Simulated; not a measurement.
## Run report: CH5O2SbSi, nudged elastic band (part 1 of 2)

CH5O2SbSi, computed with RKS PBE0/def2-SVP.

The run did not end well. It belongs to a series of runs on one base structure; here: band between the two ends.

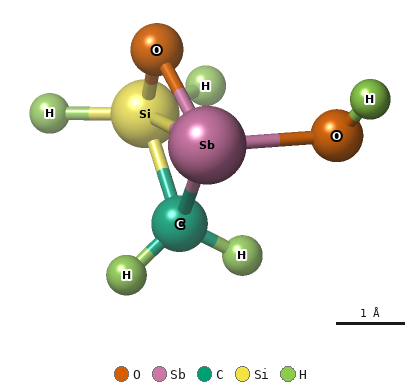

The structure as given in the input (ball-and-stick view, seen at a tilt). Sticks mark near contacts.

Outcome:

- outcome: not converged
- highest image above the start (band not converged): 2.974 eV
- highest image above the end: 1.278 eV
- hardware: 2 threads of Intel Xeon (Sapphire Rapids), 16 GiB of memory available, shared host
- wall time: 21 min (CPU time 41 min)
- peak memory: 0.31 GiB

Diagnosis:

The run did not converge: “NEB band did not converge after 60 iterations: max|band force component| = 1.05e0 eV/Å (threshold 5.0e-2); raise `neb.max_iterations` in a new run, which can start from the last band evaluated (`neb.initial_path`, with `crystal.atoms` and `neb.final_atoms` set to its first and last images), add images, or start from endpoints closer to local minima …” Its last values aren't those of a finished run.

Input:
```yaml
crystal:
  periodic: [false, false, false]
  atoms:
    - { symbol: O, position_ang: [-2.279556, 0.361096, 0.126931] }
    - { symbol: Sb, position_ang: [-0.766453, 0.478773, 1.412833] }
    - { symbol: C, position_ang: [0.601424, 0.956727, -0.218453] }
    - { symbol: Si, position_ang: [1.023534, -0.892199, -0.293587] }
    - { symbol: O, position_ang: [0.084069, -1.326125, 1.033501] }
    - { symbol: H, position_ang: [-3.097917, 0.102251, 0.568104] }
    - { symbol: H, position_ang: [1.414298, 1.641342, 0.066441] }
    - { symbol: H, position_ang: [0.033915, 1.372691, -1.064514] }
    - { symbol: H, position_ang: [0.597884, -1.557219, -1.56118] }
    - { symbol: H, position_ang: [2.471902, -1.188436, -0.067078] }
basis:
  gaussian: { orbitals: def2-SVP }
hamiltonian:
  xc: pbe0
neb:
  order_check: false
  images: 8
  f_tol: 0.05
  max_iterations: 60
  climbing: false
  final_atoms:
    - { symbol: O, position_ang: [-2.16613751, 0.2545362, 0.20322309] }
    - { symbol: Sb, position_ang: [-0.40438079, 0.123095, 1.15474386] }
    - { symbol: C, position_ang: [0.79556525, 1.01853349, -0.33084502] }
    - { symbol: Si, position_ang: [1.74853849, -0.70834006, -0.54259776] }
    - { symbol: O, position_ang: [0.026471, -1.52664784, -0.15752972] }
    - { symbol: H, position_ang: [-2.89231875, -0.08404246, 0.74196546] }
    - { symbol: H, position_ang: [1.41949861, 1.8526527, 0.02658871] }
    - { symbol: H, position_ang: [0.20074967, 1.33124562, -1.20248881] }
    - { symbol: H, position_ang: [-0.59881597, -1.50227387, -0.89704827] }
    - { symbol: H, position_ang: [1.95392999, -0.80985778, 1.00698647] }
  initial_path:
    images:
      - { positions_ang: [[-2.279556, 0.361096, 0.126931], [-0.766453, 0.478773, 1.412833], [0.601424, 0.956727, -0.218453], [1.023534, -0.892199, -0.293587], [0.084069, -1.326125, 1.033501], [-3.097917, 0.102251, 0.568104], [1.414298, 1.641342, 0.066441], [0.033915, 1.372691, -1.064514], [0.597884, -1.557219, -1.56118], [2.471902, -1.188436, -0.067078]] }
      - { positions_ang: [[-2.26946108, 0.36562763, 0.11452591], [-0.75606636, 0.4739698, 1.39839637], [0.60187812, 0.97488905, -0.21864513], [1.0330051, -0.85634271, -0.35484705], [0.05410665, -1.33238551, 0.94761732], [-3.05113202, 0.02371526, 0.53765272], [1.44616234, 1.62499915, 0.09237902], [0.06520829, 1.41593076, -1.06262516], [0.50444311, -1.57518079, -1.34084164], [2.45495585, -1.16632164, -0.11061436]] }
      - { positions_ang: [[-2.25936617, 0.37015927, 0.10212083], [-0.74567972, 0.4691666, 1.38395975], [0.60233224, 0.9930511, -0.21883727], [1.0424762, -0.82048641, -0.4161071], [0.02414431, -1.33864603, 0.86173365], [-3.00434704, -0.05482048, 0.50720144], [1.47802668, 1.6086563, 0.11831704], [0.09650159, 1.45917053, -1.06073632], [0.41100222, -1.59314259, -1.12050328], [2.4380097, -1.14420729, -0.15415073]] }
      - { positions_ang: [[-2.24927125, 0.3746909, 0.08971574], [-0.73529309, 0.4643634, 1.36952312], [0.60278635, 1.01121315, -0.2190294], [1.0519473, -0.78463012, -0.47736714], [-0.00581804, -1.34490654, 0.77584997], [-2.95756206, -0.13335623, 0.47675016], [1.50989102, 1.59231345, 0.14425506], [0.12779488, 1.50241029, -1.05884749], [0.31756134, -1.61110438, -0.90016492], [2.42106355, -1.12209293, -0.19768709]] }
      - { positions_ang: [[-2.23917634, 0.37922254, 0.07731065], [-0.72490645, 0.4595602, 1.35508649], [0.60324047, 1.02937521, -0.21922154], [1.0614184, -0.74877383, -0.53862719], [-0.03578038, -1.35116705, 0.6899663], [-2.91077708, -0.21189197, 0.44629888], [1.54175536, 1.5759706, 0.17019308], [0.15908818, 1.54565005, -1.05695865], [0.22412045, -1.62906617, -0.67982656], [2.40411739, -1.09997857, -0.24122346]] }
      - { positions_ang: [[-2.22657428, 0.36738256, 0.08578755], [-0.6846762, 0.42004042, 1.32640992], [0.62481172, 1.03624259, -0.23170954], [1.14197445, -0.72834506, -0.56629506], [-0.04218016, -1.37344737, 0.55762955], [-2.88793283, -0.23259124, 0.46561682], [1.5423332, 1.59944957, 0.16576504], [0.17762536, 1.54104501, -1.07228918], [0.09115379, -1.62296116, -0.60603415], [2.34656495, -1.05791433, -0.12188296]] }
      - { positions_ang: [[-2.21146509, 0.33917097, 0.11514644], [-0.61460235, 0.34580406, 1.28349341], [0.6675001, 1.03181532, -0.25649341], [1.29361546, -0.72334381, -0.56037073], [-0.02501737, -1.41174749, 0.37883973], [-2.88902931, -0.19545405, 0.53470398], [1.51162455, 1.66275035, 0.13097096], [0.18340644, 1.48859516, -1.10483909], [-0.08133865, -1.59278934, -0.67878768], [2.24840621, -0.99590019, 0.1603344]] }
      - { positions_ang: [[-2.19635589, 0.31095938, 0.14450532], [-0.5445285, 0.27156771, 1.24057689], [0.71018848, 1.02738804, -0.28127728], [1.44525647, -0.71834256, -0.55444641], [-0.00785458, -1.45004761, 0.20004992], [-2.89012579, -0.15831685, 0.60379114], [1.4809159, 1.72605113, 0.09617688], [0.18918752, 1.43614531, -1.13738899], [-0.25383109, -1.56261751, -0.75154121], [2.15024747, -0.93388606, 0.44255175]] }
      - { positions_ang: [[-2.1812467, 0.28274779, 0.1738642], [-0.47445464, 0.19733136, 1.19766038], [0.75287687, 1.02296077, -0.30606115], [1.59689748, -0.71334131, -0.54852208], [0.00930821, -1.48834772, 0.0212601], [-2.89122227, -0.12117965, 0.6728783], [1.45020725, 1.78935191, 0.06138279], [0.19496859, 1.38369547, -1.1699389], [-0.42632353, -1.53244569, -0.82429474], [2.05208873, -0.87187192, 0.72476911]] }
      - { positions_ang: [[-2.16613751, 0.2545362, 0.20322309], [-0.40438079, 0.123095, 1.15474386], [0.79556525, 1.01853349, -0.33084502], [1.74853849, -0.70834006, -0.54259776], [0.026471, -1.52664784, -0.15752972], [-2.89231875, -0.08404246, 0.74196546], [1.41949861, 1.8526527, 0.02658871], [0.20074967, 1.33124562, -1.20248881], [-0.59881597, -1.50227387, -0.89704827], [1.95392999, -0.80985778, 1.00698647]] }
```

Command:
```bash
dft run input.yaml --threads 2 --pin off --max-ram 3072MiB --backend cpu --events-out ev --progress --plain --runs-dir out
```

What the program printed:
```
Engine: dft, x86_64-unknown-linux-gnu
Functional definition: PBE0
  parameter a = 0.25
  parameter kappa = 0.804
  parameter beta = 0.06672455060314922
  exchange = (1 - a)*pbe_x(kappa = kappa, mu = beta*pi^2/3) + a*exact_x
  correlation = pbe_c(beta = beta)
1255 factors; integrals over basis functions are off by at most 4.3e-4 eV
mean field evaluation 1: about -19600.7918 eV, gradient 7.9e1 eV
mean field evaluation 2: about -19566.0567 eV, gradient 1.5e2 eV
mean field evaluation 4: about -19613.2145 eV, gradient 1.1e1 eV
mean field evaluation 8: about -19613.5674 eV, gradient 3.0e-1 eV
mean field evaluation 16: about -19613.5676 eV, gradient 5.6e-5 eV
mean field -19613.56760290 eV, -720.7853148530 hartree, gradient 5.6e-5 eV, S^2 0.000000; 0 other end points of the search recorded, 0 dependent functions left out
the calculation of the forces begins
reference -19613.56763101 eV, -720.7853158859 hartree; 32, 32 occupied and 79, 79 virtual orbitals, 1255 factors
1257 factors; integrals over basis functions are off by at most 1.2e-3 eV
mean field evaluation 32: about -19611.8714 eV, gradient 2.2e-5 eV
mean field -19611.87138662 eV, -720.7229800543 hartree, gradient 2.3e-5 eV, S^2 0.000000; 0 other end points of the search recorded, 0 dependent functions left out
[... from here on the field's lines of each further geometry are left out, up to the last ...]
NEB iter   1: max|band force component| = 7.874e0 eV/Å  barrier→ = 4.6019 eV  barrier← = 2.9057 eV  Δτ_max = 0.1967 Å  (292 SCF iters)
NEB iter   2: max|band force component| = 3.535e0 eV/Å  barrier→ = 3.4960 eV  barrier← = 1.7998 eV  Δτ_max = 0.2000 Å  (260 SCF iters)
NEB iter   3: max|band force component| = 1.253e0 eV/Å  barrier→ = 3.3249 eV  barrier← = 1.6286 eV  Δτ_max = 0.1903 Å  (264 SCF iters)
NEB iter   4: max|band force component| = 2.426e0 eV/Å  barrier→ = 3.3425 eV  barrier← = 1.6463 eV  Δτ_max = 0.1005 Å  (262 SCF iters)
NEB iter   5: max|band force component| = 7.279e-1 eV/Å  barrier→ = 3.2742 eV  barrier← = 1.5780 eV  Δτ_max = 0.2000 Å  (262 SCF iters)
NEB iter   6: max|band force component| = 3.487e0 eV/Å  barrier→ = 3.0909 eV  barrier← = 1.3946 eV  Δτ_max = 0.1004 Å  (263 SCF iters)
NEB iter   7: max|band force component| = 6.494e-1 eV/Å  barrier→ = 2.9646 eV  barrier← = 1.2684 eV  Δτ_max = 0.1357 Å  (263 SCF iters)
NEB iter   8: max|band force component| = 5.937e-1 eV/Å  barrier→ = 2.7806 eV  barrier← = 1.0844 eV  Δτ_max = 0.0822 Å  (255 SCF iters)
NEB iter   9: max|band force component| = 2.329e-1 eV/Å  barrier→ = 2.7464 eV  barrier← = 1.0502 eV  Δτ_max = 0.0314 Å  (257 SCF iters)
NEB iter  10: max|band force component| = 8.625e-2 eV/Å  barrier→ = 2.7559 eV  barrier← = 1.0597 eV  Δτ_max = 0.2000 Å  (252 SCF iters)
NEB iter  11: max|band force component| = 3.040e-1 eV/Å  barrier→ = 2.8251 eV  barrier← = 1.1288 eV  Δτ_max = 0.1006 Å  (257 SCF iters)
NEB iter  12: max|band force component| = 2.073e-1 eV/Å  barrier→ = 2.8271 eV  barrier← = 1.1309 eV  Δτ_max = 0.1003 Å  (260 SCF iters)
NEB iter  13: max|band force component| = 1.292e-1 eV/Å  barrier→ = 2.8780 eV  barrier← = 1.1818 eV  Δτ_max = 0.0998 Å  (262 SCF iters)
NEB iter  14: max|band force component| = 1.836e-1 eV/Å  barrier→ = 2.8608 eV  barrier← = 1.1645 eV  Δτ_max = 0.0499 Å  (255 SCF iters)
NEB iter  15: max|band force component| = 8.472e-2 eV/Å  barrier→ = 2.8987 eV  barrier← = 1.2025 eV  Δτ_max = 0.0999 Å  (259 SCF iters)
NEB iter  16: max|band force component| = 1.065e-1 eV/Å  barrier→ = 2.9125 eV  barrier← = 1.2163 eV  Δτ_max = 0.0990 Å  (258 SCF iters)
NEB iter  17: max|band force component| = 1.453e-1 eV/Å  barrier→ = 2.9745 eV  barrier← = 1.2783 eV  Δτ_max = 0.0500 Å  (253 SCF iters)
NEB iter  18: max|band force component| = 1.398e-1 eV/Å  barrier→ = 2.9885 eV  barrier← = 1.2923 eV  Δτ_max = 0.0992 Å  (252 SCF iters)
NEB iter  19: max|band force component| = 1.986e-1 eV/Å  barrier→ = 2.9656 eV  barrier← = 1.2694 eV  Δτ_max = 0.0989 Å  (258 SCF iters)
NEB iter  20: max|band force component| = 2.107e-1 eV/Å  barrier→ = 2.9597 eV  barrier← = 1.2634 eV  Δτ_max = 0.0998 Å  (247 SCF iters)
NEB iter  21: max|band force component| = 3.107e-1 eV/Å  barrier→ = 2.9680 eV  barrier← = 1.2718 eV  Δτ_max = 0.1977 Å  (254 SCF iters)
NEB iter  22: max|band force component| = 4.014e-1 eV/Å  barrier→ = 2.9286 eV  barrier← = 1.2324 eV  Δτ_max = 0.1906 Å  (257 SCF iters)
NEB iter  23: max|band force component| = 4.299e-1 eV/Å  barrier→ = 2.8980 eV  barrier← = 1.2017 eV  Δτ_max = 0.1950 Å  (277 SCF iters)
NEB iter  24: max|band force component| = 5.029e-1 eV/Å  barrier→ = 2.9018 eV  barrier← = 1.2056 eV  Δτ_max = 0.1969 Å  (264 SCF iters)
NEB iter  25: max|band force component| = 4.626e-1 eV/Å  barrier→ = 2.8815 eV  barrier← = 1.1852 eV  Δτ_max = 0.1969 Å  (265 SCF iters)
NEB iter  26: max|band force component| = 4.158e-1 eV/Å  barrier→ = 2.8071 eV  barrier← = 1.1109 eV  Δτ_max = 0.1972 Å  (258 SCF iters)
NEB iter  27: max|band force component| = 4.091e-1 eV/Å  barrier→ = 2.7214 eV  barrier← = 1.0252 eV  Δτ_max = 0.1999 Å  (256 SCF iters)
NEB iter  28: max|band force component| = 5.887e-1 eV/Å  barrier→ = 2.7214 eV  barrier← = 1.0252 eV  Δτ_max = 0.1004 Å  (253 SCF iters)
NEB iter  29: max|band force component| = 4.918e-1 eV/Å  barrier→ = 2.7347 eV  barrier← = 1.0385 eV  Δτ_max = 0.1007 Å  (261 SCF iters)
NEB iter  30: max|band force component| = 2.714e-1 eV/Å  barrier→ = 2.6780 eV  barrier← = 0.9818 eV  Δτ_max = 0.1019 Å  (255 SCF iters)
NEB iter  31: max|band force component| = 3.473e-1 eV/Å  barrier→ = 2.7206 eV  barrier← = 1.0244 eV  Δτ_max = 0.0507 Å  (262 SCF iters)
NEB iter  32: max|band force component| = 3.185e-1 eV/Å  barrier→ = 2.6829 eV  barrier← = 0.9867 eV  Δτ_max = 0.0504 Å  (246 SCF iters)
NEB iter  33: max|band force component| = 2.867e-1 eV/Å  barrier→ = 2.6855 eV  barrier← = 0.9893 eV  Δτ_max = 0.1006 Å  (258 SCF iters)
NEB iter  34: max|band force component| = 2.408e-1 eV/Å  barrier→ = 2.6620 eV  barrier← = 0.9658 eV  Δτ_max = 0.1998 Å  (234 SCF iters)
NEB iter  35: max|band force component| = 3.251e-1 eV/Å  barrier→ = 2.9272 eV  barrier← = 1.2310 eV  Δτ_max = 0.1002 Å  (238 SCF iters)
NEB iter  36: max|band force component| = 3.023e-1 eV/Å  barrier→ = 2.9301 eV  barrier← = 1.2338 eV  Δτ_max = 0.0994 Å  (248 SCF iters)
NEB iter  37: max|band force component| = 3.532e-1 eV/Å  barrier→ = 3.0192 eV  barrier← = 1.3230 eV  Δτ_max = 0.1999 Å  (258 SCF iters)
NEB iter  38: max|band force component| = 5.504e-1 eV/Å  barrier→ = 3.1912 eV  barrier← = 1.4950 eV  Δτ_max = 0.1974 Å  (255 SCF iters)
NEB iter  39: max|band force component| = 6.687e-1 eV/Å  barrier→ = 3.2845 eV  barrier← = 1.5883 eV  Δτ_max = 0.1968 Å  (255 SCF iters)
NEB iter  40: max|band force component| = 8.503e-1 eV/Å  barrier→ = 3.2604 eV  barrier← = 1.5642 eV  Δτ_max = 0.2000 Å  (260 SCF iters)
NEB iter  41: max|band force component| = 1.011e0 eV/Å  barrier→ = 3.2516 eV  barrier← = 1.5553 eV  Δτ_max = 0.1981 Å  (265 SCF iters)
NEB iter  42: max|band force component| = 1.121e0 eV/Å  barrier→ = 3.3122 eV  barrier← = 1.6160 eV  Δτ_max = 0.1961 Å  (261 SCF iters)
NEB iter  43: max|band force component| = 8.563e-1 eV/Å  barrier→ = 3.4053 eV  barrier← = 1.7091 eV  Δτ_max = 0.1991 Å  (260 SCF iters)
NEB iter  44: max|band force component| = 8.808e-1 eV/Å  barrier→ = 3.3689 eV  barrier← = 1.6727 eV  Δτ_max = 0.1990 Å  (264 SCF iters)
NEB iter  45: max|band force component| = 1.063e0 eV/Å  barrier→ = 3.4018 eV  barrier← = 1.7056 eV  Δτ_max = 0.2000 Å  (261 SCF iters)
NEB iter  46: max|band force component| = 1.138e0 eV/Å  barrier→ = 3.2990 eV  barrier← = 1.6027 eV  Δτ_max = 0.2000 Å  (262 SCF iters)
NEB iter  47: max|band force component| = 1.452e0 eV/Å  barrier→ = 3.1582 eV  barrier← = 1.4620 eV  Δτ_max = 0.1999 Å  (258 SCF iters)
NEB iter  48: max|band force component| = 1.672e0 eV/Å  barrier→ = 3.0179 eV  barrier← = 1.3216 eV  Δτ_max = 0.1988 Å  (251 SCF iters)
NEB iter  49: max|band force component| = 1.830e0 eV/Å  barrier→ = 2.9093 eV  barrier← = 1.2131 eV  Δτ_max = 0.2000 Å  (255 SCF iters)
NEB iter  50: max|band force component| = 2.406e0 eV/Å  barrier→ = 2.9379 eV  barrier← = 1.2416 eV  Δτ_max = 0.1986 Å  (251 SCF iters)
NEB iter  51: max|band force component| = 2.601e0 eV/Å  barrier→ = 3.1380 eV  barrier← = 1.4418 eV  Δτ_max = 0.1960 Å  (253 SCF iters)
NEB iter  52: max|band force component| = 2.822e0 eV/Å  barrier→ = 3.6268 eV  barrier← = 1.9306 eV  Δτ_max = 0.2000 Å  (261 SCF iters)
NEB iter  53: max|band force component| = 4.328e0 eV/Å  barrier→ = 3.8512 eV  barrier← = 2.1550 eV  Δτ_max = 0.1017 Å  (262 SCF iters)
NEB iter  54: max|band force component| = 5.572e0 eV/Å  barrier→ = 3.4784 eV  barrier← = 1.7822 eV  Δτ_max = 0.1999 Å  (266 SCF iters)
NEB iter  55: max|band force component| = 5.928e0 eV/Å  barrier→ = 3.4664 eV  barrier← = 1.7702 eV  Δτ_max = 0.2000 Å  (266 SCF iters)
NEB iter  56: max|band force component| = 5.943e0 eV/Å  barrier→ = 3.3085 eV  barrier← = 1.6123 eV  Δτ_max = 0.2000 Å  (260 SCF iters)
NEB iter  57: max|band force component| = 4.507e0 eV/Å  barrier→ = 2.6917 eV  barrier← = 0.9955 eV  Δτ_max = 0.2000 Å  (261 SCF iters)
NEB iter  58: max|band force component| = 2.009e0 eV/Å  barrier→ = 2.6074 eV  barrier← = 0.9112 eV  Δτ_max = 0.1984 Å  (262 SCF iters)
NEB iter  59: max|band force component| = 1.038e0 eV/Å  barrier→ = 2.8048 eV  barrier← = 1.1086 eV  Δτ_max = 0.1990 Å  (259 SCF iters)
the calculation of the forces begins
reference -19611.61812096 eV, -720.7136727132 hartree; 32, 32 occupied and 79, 79 virtual orbitals, 1257 factors
these checks for a lower state are left out or cut short: starts, cluster_reference, orbital_swaps, neighbouring_geometries, increment
1257 factors; integrals over basis functions are off by at most 8.1e-4 eV
mean field -19611.77717390 eV, -720.7195178006 hartree, gradient 1.6e-5 eV, S^2 0.000000; 0 other end points of the search recorded, 0 dependent functions left out
the calculation of the forces begins
reference -19611.77720104 eV, -720.7195187981 hartree; 32, 32 occupied and 79, 79 virtual orbitals, 1257 factors
NEB iter  60: max|band force component| = 1.047e0 eV/Å  barrier→ = 2.9739 eV  barrier← = 1.2776 eV  Δτ_max = 0.1036 Å  (260 SCF iters)
```
